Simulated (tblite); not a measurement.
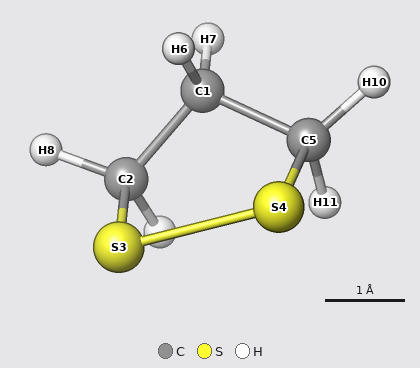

**Figure 1.** The structure as given in the input (ball-and-stick view, seen at a tilt; atoms are numbered from 1 in the order of the input). Bond lengths as drawn: C–C 1.50 to 1.52 Å, C–H 1.09 to 1.13 Å, C–S 1.81 to 1.85 Å and S–S 2.17 Å.

# Geometry relaxation, with input and output: C₃H₆S₂ (part 1 of 2)

System: C₃H₆S₂, SMILES C1CSSC1.
Method: GFN2-xTB geometry optimisation, gas phase (tblite 0.8.0).

Output:
```
step      E/eV     max force
  0    -434.65143    1.201
  1    -434.73667    0.766
  2    -434.79469    0.722
  3    -434.83408    0.523
  4    -434.85978    0.426
  5    -434.87923    0.422
  6    -434.89789    0.448
  7    -434.91067    0.345
  8    -434.92214    0.386
  9    -434.93240    0.358
 10    -434.94208    0.298
 11    -434.95097    0.297
 12    -434.95978    0.235
 13    -434.96825    0.260
 14    -434.97429    0.176
 15    -434.97790    0.139
 16    -434.98059    0.125
 17    -434.98286    0.125
 18    -434.98493    0.124
 19    -434.98663    0.131
 20    -434.98785    0.097
 21    -434.98875    0.080
 22    -434.98951    0.079
 23    -434.99019    0.076
 24    -434.99074    0.066
 25    -434.99106    0.047
 26    -434.99123    0.032
 27    -434.99134    0.030
 28    -434.99143    0.028
 29    -434.99150    0.025
 30    -434.99154    0.019
 31    -434.99156    0.009
```

Trajectory as extended XYZ (Å, eV, eV/Å), 32 frames, from step=0 to step=31:
```
11
Properties=species:S:1:pos:R:3:forces:R:3 step=0 energy=-434.65143
C    -0.0293   -0.3940    0.6233   -0.7580   0.2290   0.9030
C     1.2253    0.0233   -0.0850    0.6800  -0.4740   0.2300
S     0.9985    1.7926   -0.3753   -0.6420   0.3540  -0.3000
S    -1.1663    1.6775   -0.5029    0.5360  -0.3230  -0.1900
C    -1.1898   -0.1650   -0.3316    0.4450  -0.0540  -0.5150
H    -0.2187    0.3202    1.4687    0.3500  -1.0050  -0.1780
H     0.0275   -1.4299    0.9422   -0.0500  -0.1200   0.2400
H     2.1483   -0.1631    0.5341   -0.8620   0.3870  -0.6930
H     1.2821   -0.5125   -1.0473    0.3470   0.2340   0.2650
H    -2.1656   -0.5408    0.0430    0.6890   0.5170  -0.3680
H    -0.9010   -0.6031   -1.3210   -0.7370   0.2550   0.6060
11
Properties=species:S:1:pos:R:3:forces:R:3 step=1 energy=-434.73667
C    -0.0401   -0.3907    0.6362   -0.0620  -0.2600   0.0620
C     1.2350    0.0166   -0.0817   -0.2810  -0.1090   0.1640
S     0.9893    1.7977   -0.3796   -0.4390   0.1490  -0.2570
S    -1.1587    1.6729   -0.5056    0.3880  -0.2190  -0.2200
C    -1.1834   -0.1658   -0.3389    0.2910   0.1440   0.0240
H    -0.2137    0.3059    1.4661    0.1850  -0.5780   0.2560
H     0.0268   -1.4316    0.9456   -0.0990  -0.0580   0.2390
H     2.1360   -0.1576    0.5243   -0.3100   0.2750  -0.3080
H     1.2870   -0.5091   -1.0435    0.3180   0.1400   0.1770
H    -2.1558   -0.5334    0.0377    0.5130   0.4670  -0.3240
H    -0.9116   -0.5995   -1.3124   -0.5050   0.0490   0.1880
11
Properties=species:S:1:pos:R:3:forces:R:3 step=2 energy=-434.79469
C    -0.0461   -0.3957    0.6430    0.2830  -0.4040  -0.3060
C     1.2323    0.0111   -0.0764   -0.6880   0.2130  -0.0530
S     0.9749    1.8034   -0.3876   -0.1590  -0.0500  -0.1900
S    -1.1461    1.6657   -0.5121    0.1300  -0.0290  -0.2330
C    -1.1737   -0.1626   -0.3414    0.1970   0.2340   0.2980
H    -0.2072    0.2859    1.4713    0.0690  -0.2880   0.4930
H     0.0241   -1.4337    0.9528   -0.1150  -0.1550   0.2090
H     2.1233   -0.1486    0.5127    0.1580   0.1980   0.0650
H     1.2968   -0.5043   -1.0377    0.2330   0.0550   0.0690
H    -2.1393   -0.5191    0.0277    0.1430   0.3590  -0.1530
H    -0.9281   -0.5968   -1.3042   -0.2500  -0.1340  -0.1990
11
Properties=species:S:1:pos:R:3:forces:R:3 step=3 energy=-434.83408
C    -0.0472   -0.4052    0.6449    0.3330  -0.2880  -0.2170
C     1.2202    0.0106   -0.0739   -0.4040   0.3200  -0.0900
S     0.9612    1.8069   -0.3971    0.0980  -0.1420  -0.1310
S    -1.1346    1.6600   -0.5212   -0.1270   0.1450  -0.2240
C    -1.1624   -0.1564   -0.3391    0.0670   0.1400   0.1980
H    -0.2007    0.2647    1.4833    0.0230  -0.1980   0.4700
H     0.0201   -1.4388    0.9620   -0.0990  -0.2470   0.1280
H     2.1162   -0.1380    0.5049    0.2470   0.2020   0.1890
H     1.3083   -0.4996   -1.0320    0.1260  -0.0090  -0.0440
H    -2.1249   -0.5018    0.0178   -0.1930   0.2640   0.0340
H    -0.9453   -0.5971   -1.3015   -0.0710  -0.1870  -0.3130
11
Properties=species:S:1:pos:R:3:forces:R:3 step=4 energy=-434.85978
C    -0.0440   -0.4155    0.6456    0.1820  -0.1040   0.0100
C     1.2085    0.0150   -0.0732    0.0930   0.2190  -0.0830
S     0.9531    1.8074   -0.4065    0.2300  -0.1200  -0.0920
S    -1.1287    1.6587   -0.5320   -0.2490   0.2030  -0.1950
C    -1.1530   -0.1505   -0.3362   -0.0920  -0.0260  -0.0120
H    -0.1950    0.2442    1.4991    0.0190  -0.2110   0.3080
H     0.0155   -1.4476    0.9708   -0.0600  -0.2480   0.0110
H     2.1134   -0.1259    0.5014    0.1560   0.2320   0.1730
H     1.3188   -0.4962   -1.0287    0.0360  -0.0180  -0.0630
H    -2.1182   -0.4842    0.0115   -0.3400   0.2100   0.1480
H    -0.9596   -0.6000   -1.3038    0.0260  -0.1380  -0.2070
11
Properties=species:S:1:pos:R:3:forces:R:3 step=5 energy=-434.87923
C    -0.0392   -0.4247    0.6473   -0.0090   0.0460   0.1210
C     1.2031    0.0215   -0.0739    0.3800   0.0360  -0.0320
S     0.9510    1.8060   -0.4154    0.2170  -0.0380  -0.0730
S    -1.1287    1.6611   -0.5436   -0.2080   0.1390  -0.1510
C    -1.1478   -0.1470   -0.3350   -0.1880  -0.1280  -0.1210
H    -0.1901    0.2241    1.5161    0.0250  -0.2290   0.1290
H     0.0111   -1.4585    0.9774   -0.0130  -0.1710  -0.1130
H     2.1132   -0.1122    0.5014    0.0780   0.2430   0.1320
H     1.3274   -0.4938   -1.0271   -0.0130  -0.0110  -0.0400
H    -2.1190   -0.4669    0.0094   -0.3350   0.1770   0.1860
H    -0.9701   -0.6044   -1.3084    0.0660  -0.0640  -0.0370
11
Properties=species:S:1:pos:R:3:forces:R:3 step=6 energy=-434.89789
C    -0.0343   -0.4336    0.6501   -0.1660   0.1350   0.1090
C     1.2038    0.0286   -0.0752    0.4140  -0.1580   0.0630
S     0.9528    1.8040   -0.4260    0.1010   0.0610  -0.0640
S    -1.1322    1.6659   -0.5586   -0.0500  -0.0060  -0.0940
C    -1.1466   -0.1457   -0.3354   -0.2150  -0.1420  -0.1220
H    -0.1848    0.1993    1.5362    0.0280  -0.2110  -0.0520
H     0.0063   -1.4726    0.9815    0.0400  -0.0310  -0.2520
H     2.1152   -0.0934    0.5044    0.0400   0.2210   0.0940
H     1.3361   -0.4915   -1.0261   -0.0270  -0.0100  -0.0010
H    -2.1262   -0.4454    0.0109   -0.2360   0.1360   0.1730
H    -0.9795   -0.6102   -1.3137    0.0710   0.0060   0.1460
11
Properties=species:S:1:pos:R:3:forces:R:3 step=7 energy=-434.91067
C    -0.0325   -0.4384    0.6521   -0.1890   0.1170   0.0150
C     1.2092    0.0313   -0.0750    0.2300  -0.2080   0.1180
S     0.9561    1.8033   -0.4346   -0.0160   0.0850  -0.0580
S    -1.1355    1.6691   -0.5709    0.0950  -0.1160  -0.0550
C    -1.1497   -0.1468   -0.3365   -0.1630  -0.0710  -0.0320
H    -0.1808    0.1790    1.5502    0.0170  -0.1520  -0.1330
H     0.0037   -1.4829    0.9795    0.0670   0.0710  -0.3310
H     2.1189   -0.0763    0.5092    0.0420   0.1700   0.0790
H     1.3416   -0.4903   -1.0256   -0.0040  -0.0180   0.0390
H    -2.1359   -0.4280    0.0152   -0.1200   0.0960   0.1290
H    -0.9842   -0.6146   -1.3156    0.0420   0.0250   0.2300
11
Properties=species:S:1:pos:R:3:forces:R:3 step=8 energy=-434.92214
C    -0.0334   -0.4411    0.6526   -0.1200   0.0450  -0.0940
C     1.2164    0.0306   -0.0727   -0.0220  -0.1340   0.1190
S     0.9590    1.8038   -0.4432   -0.0950   0.0420  -0.0440
S    -1.1368    1.6698   -0.5830    0.1870  -0.1630  -0.0300
C    -1.1557   -0.1484   -0.3369   -0.0730   0.0330   0.0860
H    -0.1774    0.1588    1.5607   -0.0090  -0.0610  -0.1420
H     0.0027   -1.4905    0.9710    0.0720   0.1130  -0.3620
H     2.1242   -0.0581    0.5160    0.0360   0.0980   0.0680
H     1.3465   -0.4900   -1.0245    0.0350  -0.0300   0.0860
H    -2.1475   -0.4109    0.0218   -0.0060   0.0530   0.0750
H    -0.9872   -0.6186   -1.3136   -0.0060   0.0050   0.2370
11
Properties=species:S:1:pos:R:3:forces:R:3 step=9 energy=-434.93240
C    -0.0360   -0.4429    0.6511   -0.0030  -0.0240  -0.1510
C     1.2224    0.0280   -0.0685   -0.2040   0.0090   0.0740
S     0.9602    1.8046   -0.4518   -0.1070  -0.0330  -0.0240
S    -1.1347    1.6677   -0.5944    0.1900  -0.1290  -0.0220
C    -1.1626   -0.1492   -0.3354    0.0160   0.1130   0.1660
H    -0.1746    0.1399    1.5674   -0.0390   0.0310  -0.1010
H     0.0032   -1.4954    0.9560    0.0610   0.0800  -0.3440
H     2.1297   -0.0400    0.5236   -0.0040   0.0230   0.0530
H     1.3515   -0.4903   -1.0219    0.0740  -0.0440   0.1260
H    -2.1583   -0.3947    0.0294    0.0740   0.0130   0.0360
H    -0.9899   -0.6223   -1.3075   -0.0570  -0.0380   0.1870
11
Properties=species:S:1:pos:R:3:forces:R:3 step=10 energy=-434.94208
C    -0.0391   -0.4444    0.6478    0.1050  -0.0550  -0.1260
C     1.2255    0.0257   -0.0631   -0.2560   0.1530   0.0040
S     0.9594    1.8047   -0.4604   -0.0530  -0.0910  -0.0050
S    -1.1292    1.6633   -0.6059    0.1080  -0.0300  -0.0270
C    -1.1688   -0.1480   -0.3314    0.0780   0.1390   0.1710
H    -0.1726    0.1219    1.5716   -0.0640   0.0980  -0.0390
H     0.0049   -1.4989    0.9346    0.0440  -0.0100  -0.2880
H     2.1341   -0.0220    0.5315   -0.0770  -0.0420   0.0320
H     1.3578   -0.4915   -1.0167    0.1000  -0.0560   0.1460
H    -2.1672   -0.3789    0.0376    0.1160  -0.0200   0.0240
H    -0.9939   -0.6266   -1.2975   -0.1010  -0.0850   0.1070
11
Properties=species:S:1:pos:R:3:forces:R:3 step=11 energy=-434.95097
C    -0.0408   -0.4462    0.6437    0.1510  -0.0430  -0.0350
C     1.2253    0.0260   -0.0580   -0.1770   0.2310  -0.0610
S     0.9576    1.8034   -0.4687    0.0370  -0.0920   0.0060
S    -1.1220    1.6588   -0.6172   -0.0170   0.0870  -0.0390
C    -1.1731   -0.1447   -0.3254    0.0970   0.1070   0.1010
H    -0.1718    0.1063    1.5742   -0.0720   0.1190   0.0160
H     0.0074   -1.5028    0.9091    0.0300  -0.1040  -0.2140
H     2.1355   -0.0057    0.5389   -0.1490  -0.0860   0.0190
H     1.3658   -0.4936   -1.0087    0.1070  -0.0630   0.1370
H    -2.1729   -0.3642    0.0456    0.1220  -0.0410   0.0400
H    -1.0001   -0.6320   -1.2855   -0.1280  -0.1150   0.0300
11
Properties=species:S:1:pos:R:3:forces:R:3 step=12 energy=-434.95978
C    -0.0405   -0.4484    0.6399    0.1210  -0.0090   0.0670
C     1.2230    0.0302   -0.0538   -0.0250   0.2130  -0.0970
S     0.9563    1.8010   -0.4772    0.1170  -0.0280   0.0040
S    -1.1150    1.6559   -0.6296   -0.1320   0.1720  -0.0480
C    -1.1755   -0.1397   -0.3181    0.0770   0.0420  -0.0110
H    -0.1721    0.0921    1.5770   -0.0600   0.0950   0.0520
H     0.0106   -1.5089    0.8791    0.0250  -0.1500  -0.1300
H     2.1332    0.0092    0.5463   -0.1900  -0.1070   0.0210
H     1.3761   -0.4968   -0.9979    0.0960  -0.0630   0.0990
H    -2.1759   -0.3499    0.0546    0.1100  -0.0490   0.0730
H    -1.0093   -0.6394   -1.2722   -0.1380  -0.1160  -0.0300
11
Properties=species:S:1:pos:R:3:forces:R:3 step=13 energy=-434.96825
C    -0.0383   -0.4508    0.6375    0.0350   0.0270   0.1170
C     1.2203    0.0381   -0.0511    0.1190   0.1010  -0.0870
S     0.9571    1.7985   -0.4862    0.1400   0.0780  -0.0130
S    -1.1102    1.6561   -0.6435   -0.1790   0.1830  -0.0460
C    -1.1764   -0.1338   -0.3111    0.0320  -0.0230  -0.1130
H    -0.1734    0.0785    1.5810   -0.0310   0.0340   0.0590
H     0.0143   -1.5180    0.8457    0.0270  -0.1120  -0.0460
H     2.1271    0.0229    0.5543   -0.1760  -0.1040   0.0440
H     1.3888   -0.5013   -0.9848    0.0720  -0.0520   0.0400
H    -2.1766   -0.3356    0.0652    0.0940  -0.0470   0.1080
H    -1.0219   -0.6493   -1.2589   -0.1310  -0.0850  -0.0630
11
Properties=species:S:1:pos:R:3:forces:R:3 step=14 energy=-434.97429
C    -0.0356   -0.4527    0.6369   -0.0430   0.0520   0.0700
C     1.2192    0.0462   -0.0506    0.1560  -0.0280  -0.0380
S     0.9599    1.7981   -0.4936    0.0870   0.1490  -0.0340
S    -1.1095    1.6594   -0.6554   -0.1290   0.1140  -0.0290
C    -1.1764   -0.1292   -0.3073   -0.0100  -0.0470  -0.1450
H    -0.1749    0.0685    1.5856   -0.0010  -0.0310   0.0370
H     0.0177   -1.5268    0.8189    0.0300  -0.0160   0.0170
H     2.1194    0.0316    0.5618   -0.1070  -0.0840   0.0800
H     1.4003   -0.5057   -0.9739    0.0500  -0.0320  -0.0130
H    -2.1751   -0.3253    0.0755    0.0790  -0.0380   0.1250
H    -1.0343   -0.6587   -1.2499   -0.1110  -0.0390  -0.0710
11
Properties=species:S:1:pos:R:3:forces:R:3 step=15 energy=-434.97790
C    -0.0343   -0.4532    0.6371   -0.0650   0.0580  -0.0190
C     1.2201    0.0505   -0.0512    0.1010  -0.0800   0.0090
S     0.9630    1.8006   -0.4981    0.0130   0.1330  -0.0390
S    -1.1114    1.6634   -0.6620   -0.0400   0.0270  -0.0100
C    -1.1762   -0.1272   -0.3073   -0.0300  -0.0310  -0.1060
H    -0.1760    0.0634    1.5890    0.0150  -0.0650   0.0050
H     0.0201   -1.5317    0.8051    0.0290   0.0640   0.0460
H     2.1134    0.0340    0.5675   -0.0320  -0.0600   0.1070
H     1.4075   -0.5088   -0.9682    0.0370  -0.0130  -0.0410
H    -2.1722   -0.3209    0.0832    0.0630  -0.0280   0.1180
H    -1.0433   -0.6647   -1.2470   -0.0890  -0.0050  -0.0700
11
Properties=species:S:1:pos:R:3:forces:R:3 step=16 energy=-434.98059
C    -0.0342   -0.4524    0.6366   -0.0440   0.0420  -0.0930
C     1.2220    0.0522   -0.0519    0.0220  -0.0630   0.0330
S     0.9654    1.8046   -0.5011   -0.0460   0.0560  -0.0310
S    -1.1139    1.6668   -0.6658    0.0400  -0.0450   0.0040
C    -1.1763   -0.1264   -0.3095   -0.0350  -0.0020  -0.0430
H    -0.1766    0.0602    1.5911    0.0180  -0.0720  -0.0290
H     0.0221   -1.5332    0.7985    0.0210   0.1110   0.0530
H     2.1089    0.0329    0.5732    0.0230  -0.0370   0.1140
H     1.4125   -0.5111   -0.9659    0.0300   0.0090  -0.0430
H    -2.1686   -0.3199    0.0903    0.0410  -0.0170   0.0980
H    -1.0505   -0.6685   -1.2475   -0.0700   0.0170  -0.0630
11
Properties=species:S:1:pos:R:3:forces:R:3 step=17 energy=-434.98286
C    -0.0348   -0.4507    0.6344   -0.0010   0.0110  -0.1230
C     1.2242    0.0525   -0.0519   -0.0330  -0.0130   0.0330
S     0.9666    1.8089   -0.5040   -0.0690  -0.0380  -0.0150
S    -1.1155    1.6690   -0.6685    0.0820  -0.0820   0.0090
C    -1.1772   -0.1259   -0.3123   -0.0290   0.0180   0.0120
H    -0.1769    0.0566    1.5921    0.0120  -0.0560  -0.0570
H     0.0242   -1.5321    0.7946    0.0090   0.1150   0.0480
H     2.1057    0.0309    0.5801    0.0420  -0.0180   0.0970
H     1.4170   -0.5128   -0.9649    0.0290   0.0350  -0.0230
H    -2.1649   -0.3198    0.0980    0.0170  -0.0070   0.0700
H    -1.0576   -0.6712   -1.2494   -0.0590   0.0330  -0.0500
11
Properties=species:S:1:pos:R:3:forces:R:3 step=18 energy=-434.98493
C    -0.0356   -0.4489    0.6302    0.0420  -0.0190  -0.1040
C     1.2264    0.0527   -0.0512   -0.0480   0.0350   0.0180
S     0.9667    1.8121   -0.5075   -0.0520  -0.1130   0.0020
S    -1.1154    1.6695   -0.6717    0.0770  -0.0830   0.0050
C    -1.1788   -0.1252   -0.3148   -0.0180   0.0160   0.0440
H    -0.1769    0.0511    1.5920    0.0020  -0.0230  -0.0750
H     0.0265   -1.5295    0.7901   -0.0020   0.0770   0.0370
H     2.1029    0.0296    0.5889    0.0290  -0.0010   0.0580
H     1.4225   -0.5137   -0.9638    0.0310   0.0600   0.0060
H    -2.1614   -0.3189    0.1074   -0.0070   0.0040   0.0390
H    -1.0662   -0.6735   -1.2515   -0.0540   0.0460  -0.0310
```

Time and hardware: the GFN2-xTB geometry optimisation behind this (11 atoms in its input) took 0.16 s of wall time on one thread of AMD EPYC 7B13. The host was shared, so the time is rough.
